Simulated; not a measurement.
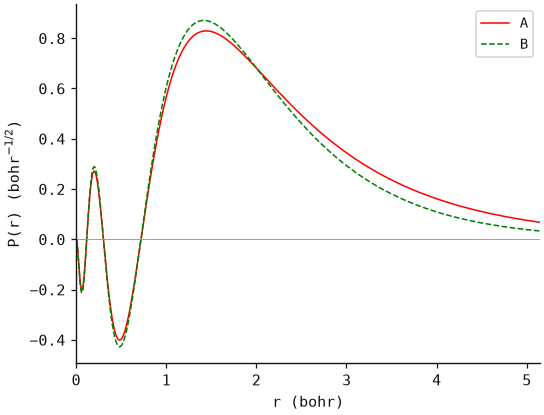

Two charge states of darmstadtium were computed: Ds in [Rn] 5f14 6d9 7s1 (open shells shared over both j by 2j + 1); Ds⁺ in [Rn] 5f14 6d7 7s1 7p1 (open shells shared over both j by 2j + 1). The calculation used the in-house radial solver at this level: Dirac Kohn-Sham, PBE, spin-unpolarised, spherical densities, point nucleus.

The plot shows P(r) = r R(r) of the 6d3/2 orbital in both runs (large components where relativistic).

Question: Assign A and B.

Answer: A is Ds in [Rn] 5f14 6d9 7s1 (open shells shared over both j by 2j + 1) (⟨r⟩ = 1.84 bohr, eigenvalue −7.27 eV); B is Ds⁺ in [Rn] 5f14 6d7 7s1 7p1 (open shells shared over both j by 2j + 1) (⟨r⟩ = 1.71 bohr, eigenvalue −19.8 eV). Fewer electrons screen less, so the orbital shrinks.

Cost: two timed runs behind this needed 0.32 s of wall time each, on one thread of Arm Neoverse N1. The hosts were shared with other jobs.
